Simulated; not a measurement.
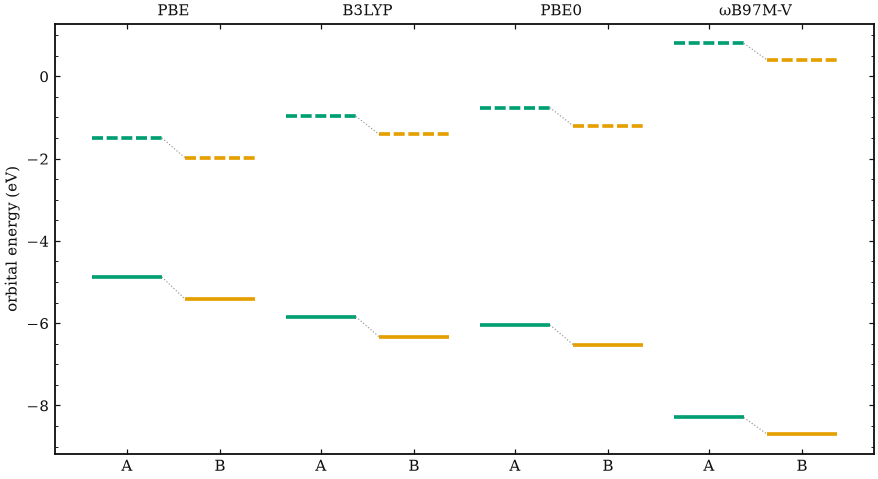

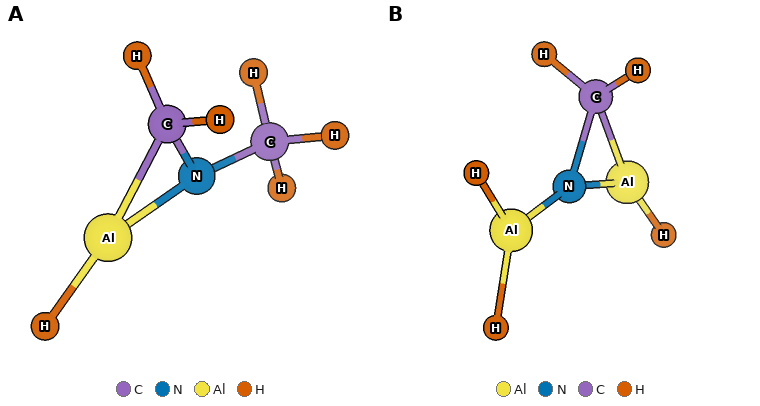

One change: A, C₂H₆AlN (SMILES C[N]1[CH2][AlH]1), becomes B, CH₅Al₂N (SMILES [AlH2][N]1[CH2][AlH]1). CH₃ on N is replaced by AlH₂. HOMO (solid) and LUMO (dashed) computed in def2-TZVPP at PBE0-D4/def2-TZVP geometries, both minima by their frequencies, gas phase. Empty levels above zero depend strongly on the basis.

> What does the change do to HOMO and LUMO?

PBE: the HOMO falls by 0.54 eV, the LUMO falls by 0.49 eV, and the separation goes from 3.38 to 3.43 eV. B3LYP: the HOMO falls by 0.49 eV, the LUMO falls by 0.44 eV, and the separation goes from 4.87 to 4.92 eV. PBE0: the HOMO falls by 0.48 eV, the LUMO falls by 0.44 eV, and the separation goes from 5.28 to 5.32 eV. ωB97M-V: the HOMO falls by 0.41 eV, the LUMO falls by 0.40 eV, and the separation goes from 9.09 to 9.10 eV.

> Do the functionals agree on the effect?

They agree on the direction for both levels; the HOMO shift lies between −0.54 and −0.41 eV and the LUMO shift between −0.49 and −0.40 eV, while the separations themselves differ by up to 5.7 eV between functionals.
